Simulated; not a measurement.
# I(V) of Ag(111) + 1 ML C (hollow) / vacuum / Ag(111), part 2 of 2

Aim: the current through Ag(111) + 1 ML C (hollow) / vacuum / Ag(111) against voltage, with the density solved under bias.

unnamed code; plane-wave DFT, PBE, PAW files; relaxation of a short slab with its outermost layers held (the session's first sound run).

So far. Step 2 (Relaxing the junction's middle): The largest force component on a free atom ends at 0.012 eV/Å, under the tolerance of 0.03, after 4 steps.

## 3. Current against voltage

This step: plane-wave DFT, PBE, PAW files; density and current solved under bias between two reservoirs (Landauer), middle relaxed in a short slab, bulk layers laid on.

System of this step: Ag(111) + 1 ML C (hollow) / vacuum / Ag(111). The cell holds 28 atoms: 27 Ag and 1 C. Cell: a = 2.889 Å, b = 2.889 Å, c = 79.398 Å, α = 90.0°, β = 90.0°, γ = 120.0°. It derives from Ag. Regions: left lead, 15 atoms (14 Ag and 1 C); right lead, 13 atoms (13 Ag). Vacuum lies along c.

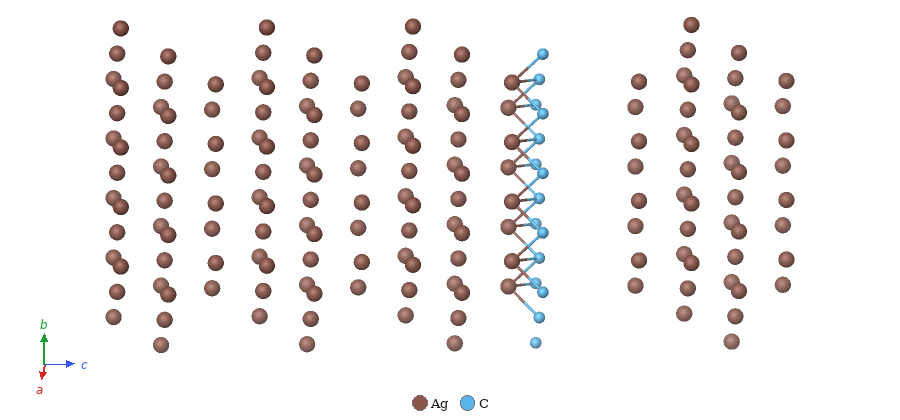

The cell of this step (silver brown, carbon blue). Drawn is a stretch of 32 Å of the 65 Å that the atoms span along c, seen along the normal of the bc plane, with neighbouring cells across it. Bonds to atoms that aren't drawn are left out.

input.yaml

```yaml
crystal:
  lattice:
    - [2.8893797293, 0.0, 0.0]
    - [-1.4446898646, 2.5022762467, 0.0]
    - [0.0, 0.0, 79.3982940304]
  atoms:
    - { symbol: Ag, position: [0.6666666667, 0.3333333333, 0.0881631033] }
    - { symbol: Ag, position: [0.0, 0.0, 0.1178761935] }
    - { symbol: Ag, position: [0.3333333333, 0.6666666667, 0.1475892837] }
    - { symbol: Ag, position: [0.6666666667, 0.3333333333, 0.1773023738] }
    - { symbol: Ag, position: [0.0, 0.0, 0.207015464] }
    - { symbol: Ag, position: [0.3333333333, 0.6666666667, 0.2367285542] }
    - { symbol: Ag, position: [0.6666666667, 0.3333333333, 0.2664416443] }
    - { symbol: Ag, position: [0.0, 0.0, 0.2961547345] }
    - { symbol: Ag, position: [0.3333333333, 0.6666666667, 0.3258678247] }
    - { symbol: Ag, position: [0.6666666667, 0.3333333333, 0.3555809149] }
    - { symbol: Ag, position: [0.0, 0.0, 0.385294005] }
    - { symbol: Ag, position: [0.3333333333, 0.6666666667, 0.4150070952] }
    - { symbol: Ag, position: [0.6666666667, 0.3333333333, 0.4456831149] }
    - { symbol: Ag, position: [0.0, 0.0, 0.4769551974] }
    - { symbol: C, position: [0.6666666667, 0.3333333333, 0.4950859922] }
    - { symbol: Ag, position: [0.0, 0.0, 0.5544827586] }
    - { symbol: Ag, position: [0.3333333333, 0.6666666667, 0.5849929048] }
    - { symbol: Ag, position: [0.6666666667, 0.3333333333, 0.614705995] }
    - { symbol: Ag, position: [0.0, 0.0, 0.6444190851] }
    - { symbol: Ag, position: [0.3333333333, 0.6666666667, 0.6741321753] }
    - { symbol: Ag, position: [0.6666666667, 0.3333333333, 0.7038452655] }
    - { symbol: Ag, position: [0.0, 0.0, 0.7335583557] }
    - { symbol: Ag, position: [0.3333333333, 0.6666666667, 0.7632714458] }
    - { symbol: Ag, position: [0.6666666667, 0.3333333333, 0.792984536] }
    - { symbol: Ag, position: [0.0, 0.0, 0.8226976262] }
    - { symbol: Ag, position: [0.3333333333, 0.6666666667, 0.8524107163] }
    - { symbol: Ag, position: [0.6666666667, 0.3333333333, 0.8821238065] }
    - { symbol: Ag, position: [0.0, 0.0, 0.9118368967] }
kpoints:
  mp_grid: { grid: [8, 8, 1] }
hamiltonian:
  xc: pbe
scf:
  occupations: { method: fermi_dirac, width: 0.1 }
  max_iter: 80
output:
  current_voltage:
    leads: [[4, 5], [22, 23]]
    bias: [0.5, -0.5, 1.0, -1.0]
    kmesh: [16, 16]
    de: 0.036
    electrode_ends: [14, 15]
  write_potential: true
  write_density: true
  volumetric_format: npy
  elf: true
```

Started as:

```console
$ dft run input.yaml --threads 4 --pin off --max-ram 15360MiB --backend cpu --events-out ev --progress --plain --runs-dir out
```

Numbers of over 12 decimals in the logs are rounded to 6 here.

The program printed:

```text
[...]
Crystal: 28 atoms, lattice volume = 574.052 Å³
Basis set: ecut = 420 eV, 11197 PW (Γ)
Bands: 311, of which v1, the nominal top of the filled ones, is band 259 counted from 1 (258 counted from 0)
Symmetry: 6 space group operations
[...]
k-points: 10 of 64 (time reversal used)
[...]
SCF iter   1: F=—  HF=-205190.947790 eV  |F-HF|=—  |Δ(HF+E_count)|=         —  Δρ=1.81e-2  dr2=6.74e2  ethr=1.77e-3  ⟨swp⟩=5.2  Hψ=9907  notcnv=0  defer=275
[...]
SCF iter  10: F=-205189.040520 eV  HF=-205189.040520 eV  |F-HF|=4.49e-8  |Δ(HF+E_count)|=   2.77e-8  Δρ=1.87e-6  dr2=5.76e-8  ethr=1.93e-11  ⟨swp⟩=12.7  Hψ=17424  notcnv=0
SCF 1 converged in 10 iterations: F = -205189.040520 eV  dr2 = 5.76e-8
[...]
bias +0 V, iteration  1: dr2 7.93e-2 eV, mean Fermi level 13.1863 eV
bias +0 V, iteration  2: dr2 3.97e-3 eV, mean Fermi level 13.1836 eV
bias +0 V, iteration  3: dr2 2.78e-4 eV, mean Fermi level 13.1859 eV
bias +0 V, iteration  4: dr2 1.85e-5 eV, mean Fermi level 13.1863 eV
bias +0 V, iteration  5: dr2 1.85e-6 eV, mean Fermi level 13.1867 eV
bias +0 V, iteration  6: dr2 2.98e-7 eV, mean Fermi level 13.1870 eV
bias +0 V, iteration  7: dr2 2.28e-8 eV, mean Fermi level 13.1871 eV
bias +0.5 V, iteration  1: dr2 1.49e2 eV, mean Fermi level 13.1942 eV
bias +0.5 V, iteration  2: dr2 1.61e1 eV, mean Fermi level 13.1724 eV
bias +0.5 V, iteration  3: dr2 4.94e-1 eV, mean Fermi level 13.1759 eV
bias +0.5 V, iteration  4: dr2 5.89e-3 eV, mean Fermi level 13.1749 eV
bias +0.5 V, iteration  5: dr2 4.76e-4 eV, mean Fermi level 13.1746 eV
bias +0.5 V, iteration  6: dr2 5.33e-5 eV, mean Fermi level 13.1745 eV
bias +0.5 V, iteration  7: dr2 9.00e-6 eV, mean Fermi level 13.1745 eV
bias +0.5 V, iteration  8: dr2 2.03e-7 eV, mean Fermi level 13.1745 eV
bias +0.5 V, iteration  9: dr2 2.70e-8 eV, mean Fermi level 13.1745 eV
bias -0.5 V, iteration  1: dr2 1.85e-2 eV, mean Fermi level 13.1982 eV
bias -0.5 V, iteration  2: dr2 1.34e-3 eV, mean Fermi level 13.1976 eV
bias -0.5 V, iteration  3: dr2 4.97e-5 eV, mean Fermi level 13.1975 eV
bias -0.5 V, iteration  4: dr2 3.79e-5 eV, mean Fermi level 13.1976 eV
bias -0.5 V, iteration  5: dr2 9.87e-7 eV, mean Fermi level 13.1975 eV
bias -0.5 V, iteration  6: dr2 1.73e-7 eV, mean Fermi level 13.1975 eV
bias -0.5 V, iteration  7: dr2 2.21e-8 eV, mean Fermi level 13.1975 eV
bias +1 V, iteration  1: dr2 4.12e-1 eV, mean Fermi level 13.1568 eV
bias +1 V, iteration  2: dr2 1.77e-2 eV, mean Fermi level 13.1574 eV
bias +1 V, iteration  3: dr2 6.55e-3 eV, mean Fermi level 13.1559 eV
bias +1 V, iteration  4: dr2 2.25e-4 eV, mean Fermi level 13.1562 eV
bias +1 V, iteration  5: dr2 1.95e-5 eV, mean Fermi level 13.1559 eV
bias +1 V, iteration  6: dr2 7.80e-6 eV, mean Fermi level 13.1558 eV
bias +1 V, iteration  7: dr2 2.91e-6 eV, mean Fermi level 13.1558 eV
bias +1 V, iteration  8: dr2 6.22e-7 eV, mean Fermi level 13.1558 eV
bias +1 V, iteration  9: dr2 5.33e-8 eV, mean Fermi level 13.1558 eV
bias -1 V, iteration  1: dr2 4.14e-1 eV, mean Fermi level 13.2122 eV
bias -1 V, iteration  2: dr2 6.05e-3 eV, mean Fermi level 13.2082 eV
bias -1 V, iteration  3: dr2 3.14e-3 eV, mean Fermi level 13.2078 eV
bias -1 V, iteration  4: dr2 1.99e-4 eV, mean Fermi level 13.2081 eV
bias -1 V, iteration  5: dr2 3.31e-5 eV, mean Fermi level 13.2078 eV
bias -1 V, iteration  6: dr2 1.84e-6 eV, mean Fermi level 13.2078 eV
bias -1 V, iteration  7: dr2 9.33e-8 eV, mean Fermi level 13.2078 eV
transmission: 126 of 1260 steps passed
transmission: 252 of 1260 steps passed
[...]
transmission: 1260 of 1260 steps passed
[...]
SCF converged after 10 iterations
Free energy (F): -205189.040520 eV
[...]
Internal energy: -205188.699070 eV  (E = F + TS)
E sigma→0 (E₀):  -205188.869795 eV
Entropy (-TS):   -0.341450 eV (-12.195 meV/atom)
Fermi energy:    13.180026 eV
[...]
--- Band table (eV; the first three rows and the last of 10) ---
  k-point 0: bands = [... 255 lower, 10.1979, 10.1979, 10.1980, 10.1980, 10.2508, 10.2508, 10.2545, 10.2545, ... 48 higher]
  k-point 1: bands = [... 255 lower, 10.2165, 10.2706, 10.2744, 10.3082, 10.4823, 10.7196, 10.9831, 11.2209, ... 48 higher]
  k-point 2: bands = [... 255 lower, 10.3773, 10.7112, 10.9120, 11.2383, 11.5262, 11.7977, 12.2101, 12.3718, ... 48 higher]
  k-point 9: bands = [... 255 lower, 15.5243, 15.5454, 15.6189, 15.6626, 15.7680, 15.8291, 15.9630, 16.0332, ... 48 higher]
--- Current–voltage curve ---
  leads      : [4, 5] from 7.00 to 32.95 and [22, 23] from 46.45 to 72.40 Å, reservoirs outside 23.51 and 55.88
  electrodes : end at 39.31 and 44.02 Å
  density    : 332 bands, filled at a thermal energy of 1.000e-1 eV; current at 300 K
  bias (V)   current (A)   every other point   every other energy   edges, levels   drop (V)   electrons moved   misfit (meV)   iterations
        +0      0.0000e0            0.0000e0             0.0000e0        0.0000e0     +0.000            0.00e0           68.4   7
      +0.5     1.4160e-6           1.6325e-6            1.4160e-6      7.1466e-14     +0.482           6.69e-3           69.5   9
      -0.5    -1.0012e-6          -1.1266e-6           -1.0012e-6      2.4283e-14     -0.487          -7.61e-3           69.0   7
        +1     2.4040e-6           2.5804e-6            2.4063e-6      1.0847e-15     +0.964           1.13e-2           71.5   9
        -1    -1.6936e-6          -1.7225e-6           -1.6981e-6      4.0999e-15     -0.983          -1.55e-2           69.6   7
  At 0 V the conductance is 2.4735e-6 S, 3.4212e13 S/m².
```

Run time: 13 min. Hardware: 4 threads of Arm Neoverse V2, shared host; peak memory 4.7 GiB.

This step gave:

| Property | Result |
| --- | --- |
| free energy | -205189.0405 eV |
| energy at zero smearing | -205188.8698 eV |
| Fermi energy | 13.18 eV |
| conductance at 0 V | 3.42e13 S/m² |
| conductance at 0 V per cell | 0.03192 G₀ |
| current at 0.5 V | 1.42e-6 A |
| voltage drop at 0.5 V | 0.4821 V |
| current at -0.5 V | -1.00e-6 A |
| voltage drop at -0.5 V | -0.4873 V |
| current at 1 V | 2.40e-6 A |
| voltage drop at 1 V | 0.9637 V |
| current at -1 V | -1.69e-6 A |
| voltage drop at -1 V | -0.9832 V |
| cell area | 7.230 Å² |
| I/V at the lowest positive bias, per cell | 0.03655 G₀ |

Cell area 7.230 Å². The current through one cell, I by bias:

| bias (V) | current through one cell, I (μA) |
| --- | --- |
| -1.000 | -1.69 |
| -0.500 | -1.00 |
| 0.000 | 0 |
| 0.500 | 1.42 |
| 1.000 | 2.40 |

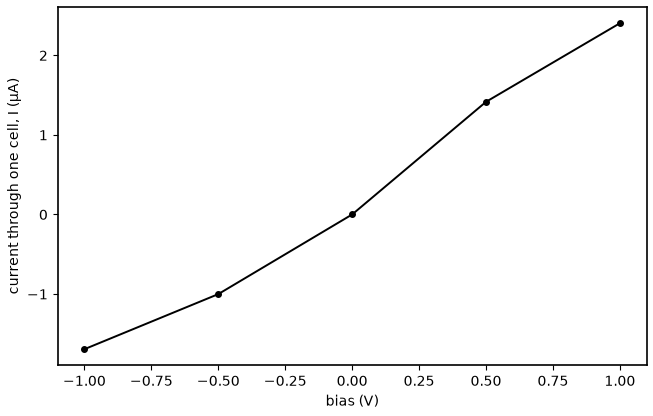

Current through one cell, I against bias.

Curves for up to five of the biases; the window between the two Fermi levels is ±V/2. Table of transmission per spin, zone mean by energy, zero at the mean Fermi level; read off at these points:

| energy (eV) | 0 V | 0.5 V | -0.5 V | 1 V | -1 V |
| --- | --- | --- | --- | --- | --- |
| -0.6 | - | - | - | 0.0246 | 0.0276 |
| -0.4 | - | 0.0359 | 0.0326 | 0.0273 | 0.0229 |
| -0.2 | 0.0379 | 0.0348 | 0.0266 | 0.0317 | 0.0221 |
| 0.0 | 0.0317 | 0.0377 | 0.0262 | 0.0364 | 0.0202 |
| 0.2 | 0.0309 | 0.0355 | 0.0245 | 0.0359 | 0.0209 |
| 0.4 | - | 0.0300 | 0.0234 | 0.0272 | 0.0232 |
| 0.6 | - | - | - | 0.0277 | 0.0240 |

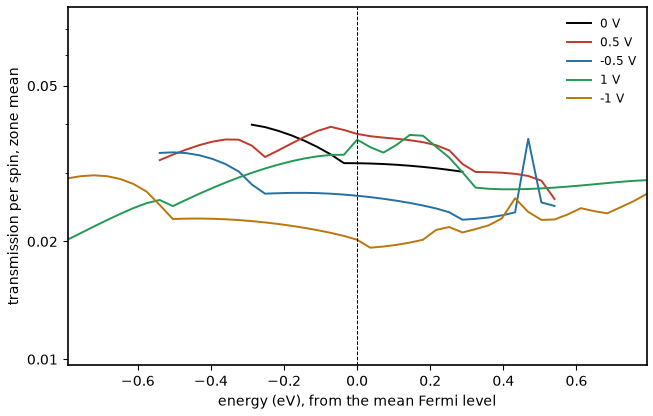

Transmission per spin, zone mean against energy.

The open channels of the leads at 0 V, zone mean by energy, zero at the Fermi level:

| energy (eV) | channels left | channels right |
| --- | --- | --- |
| -0.288 | 0.832 | 0.832 |
| -0.252 | 0.832 | 0.832 |
| -0.216 | 0.832 | 0.832 |
| -0.180 | 0.832 | 0.832 |
| -0.144 | 0.832 | 0.832 |
| -0.108 | 0.832 | 0.832 |
| -0.072 | 0.832 | 0.832 |
| -0.036 | 0.809 | 0.832 |
| 0.000 | 0.809 | 0.809 |
| 0.036 | 0.809 | 0.809 |
| 0.072 | 0.809 | 0.809 |
| 0.108 | 0.809 | 0.809 |
| 0.144 | 0.809 | 0.809 |
| 0.180 | 0.809 | 0.809 |
| 0.216 | 0.809 | 0.809 |
| 0.252 | 0.809 | 0.809 |
| 0.288 | 0.809 | 0.809 |

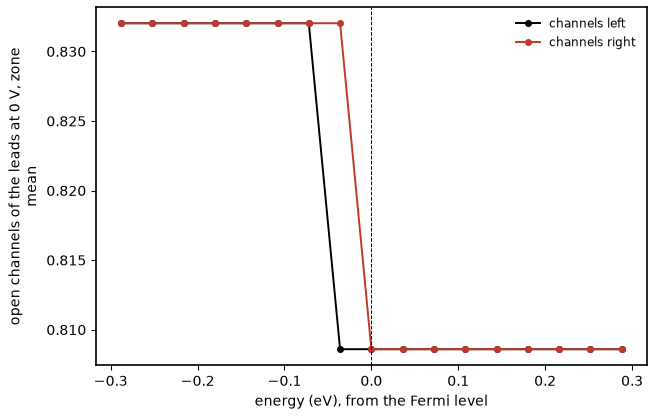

Open channels of the leads at 0 V, zone mean, plotted against energy.

Hartree potential energy less that at 0 V, planar mean against z:

| z (Å) | 0.5 V (eV) | -0.5 V (eV) | 1 V (eV) | -1 V (eV) |
| --- | --- | --- | --- | --- |
| 0 | -0.0124 | 0.0114 | -0.0333 | 0.0273 |
| 10 | 0.237 | -0.238 | 0.468 | -0.478 |
| 20 | 0.229 | -0.231 | 0.451 | -0.468 |
| 30 | 0.231 | -0.234 | 0.459 | -0.473 |
| 40 | 0.207 | -0.212 | 0.421 | -0.426 |
| 50 | -0.247 | 0.255 | -0.478 | 0.511 |
| 60 | -0.255 | 0.256 | -0.518 | 0.516 |
| 70 | -0.263 | 0.260 | -0.531 | 0.521 |

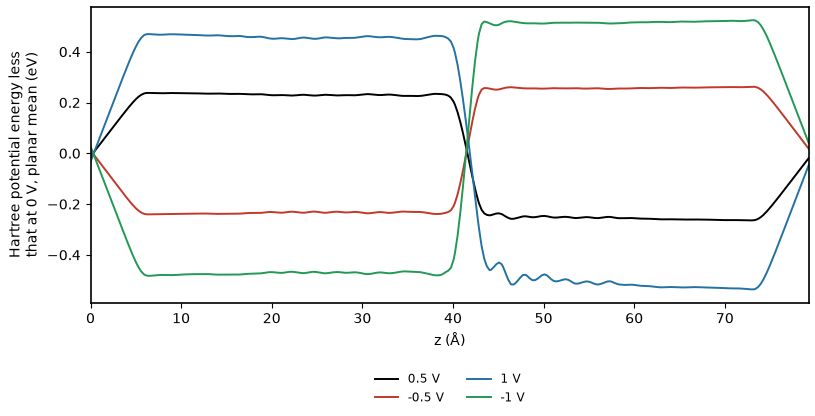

Hartree potential energy less that at 0 V, planar mean against z.

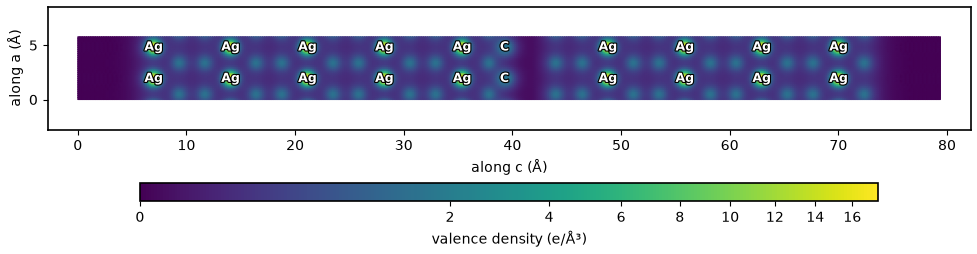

Valence density in the ca plane at fractional y = 0.333, with atoms of Ag and C within 0.2 Å of it. It is the smooth field of the valence electrons, not physical close to the nuclei. The colour scale is stretched toward low values.

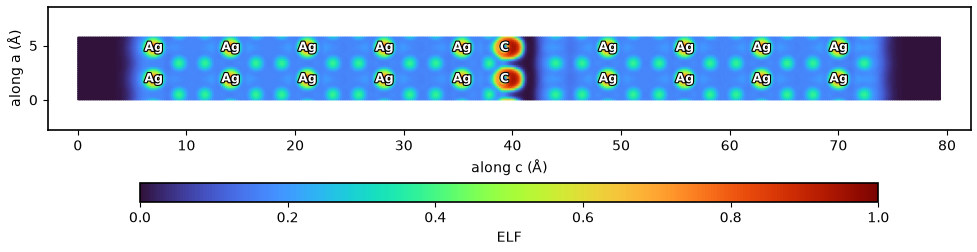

ELF in the ca plane at fractional y = 0.333, with atoms of Ag and C within 0.2 Å of it. It is the smooth field of the valence electrons, not physical close to the nuclei.

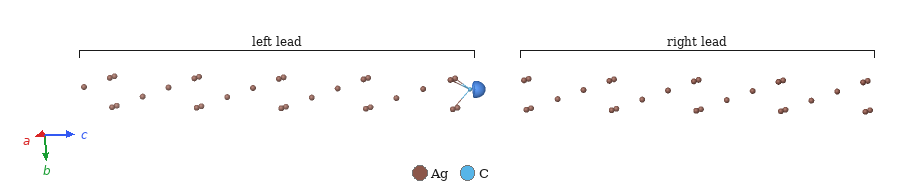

Surface of ELF = 0.85. Bonds to atoms that aren't drawn are left out. C lies hidden behind other atoms in this view.

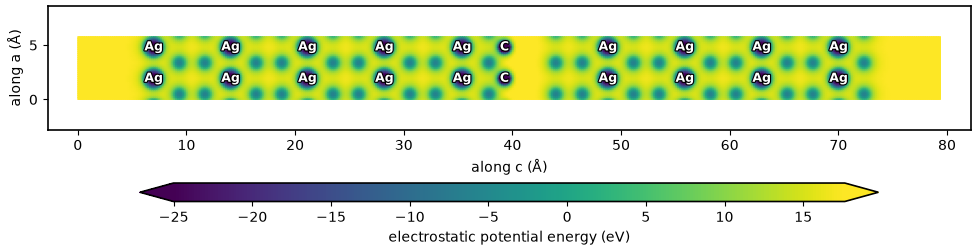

Electrostatic potential energy in the ca plane at fractional y = 0.333, with atoms of Ag and C within 0.2 Å of it. With pseudopotentials it is smooth inside the atoms' cores, unlike the true potential.

The biased cycles converged, and the potential of a lead differs from one period to the next by at most 71 meV, more than the few hundredths of an eV wanted.

By hand: at 1 V the transmission averages 0.0312 per spin between −V/2 and V/2, so I ≈ G0 T V = 7.748×10⁻⁵ S × 0.0312 × 1 V = 2.4e-6 A, against 2.4e-6 A from the program's sum.

## 4. Slope of the curve

This step: plane-wave DFT, PBE, PAW files; density and current solved under bias between two reservoirs (Landauer), differences of the sweep.

Table of dI/dV by differences by bias:

| bias (V) | dI/dV by differences (G0 a cell) |
| --- | --- |
| -0.750 | 0.0179 |
| -0.250 | 0.0258 |
| 0.250 | 0.0365 |
| 0.750 | 0.0255 |

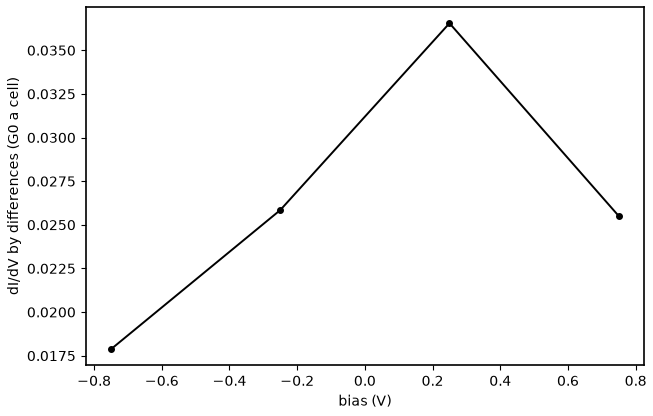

dI/dV by differences against bias.

Rectification, by row:

| \|V\| (V) | I(+V) / \|I(-V)\| |
| --- | --- |
| 0.5 | 1.414 |
| 1 | 1.419 |

## 5. Results

```
conductance at 0 V        : 3.4e13 S/m²
current density at -1 V   : -2.34e13 A/m²
current density at -0.5 V : -1.38e13 A/m²
current density at 0.5 V  : 1.96e13 A/m²
current density at 1 V    : 3.33e13 A/m²
voltage drop at 1 V       : 0.964 V
```

In words: The junction passes 3.3e13 A/m² at 1 V and has a conductance of 3.4e13 S/m² at 0 V. With 0.032 G0 per surface cell the junction is in the tunnelling regime. 96.4 % of the bias falls between the cuts in the two leads at 1 V, the rest at the reservoirs. From 0.5 to 1 V in size, I/V changes by a factor of 0.85 on the positive branch (sublinear) and 0.85 on the negative one (sublinear). At ±1 V the current is 1.4 times larger when the lower lead has the higher Fermi level, and the half mesh gives the same sense (1.5). The leads' potential fails to repeat by up to 71 meV, more than the few hundredths of an eV wanted. On every other k-point the current differs by up to 15 % (at 0.5 V), so the mesh isn't converged. After relaxation the C layer stands 1.4 Å over the lower face and 4.7 Å under the upper one. A full monolayer in a 1×1 cell is an idealisation; many of these adsorbates order at lower coverage.

[Logs are printed without paths, hosts, clocks, repeated set-up lines and the standing remarks that a program may print on its own settings, such as how far it seeks lower states.]

[Hosts, paths, dates, database ids (printed as entryN), source tags and the programs' standing remarks are cut or masked in the printed files.]
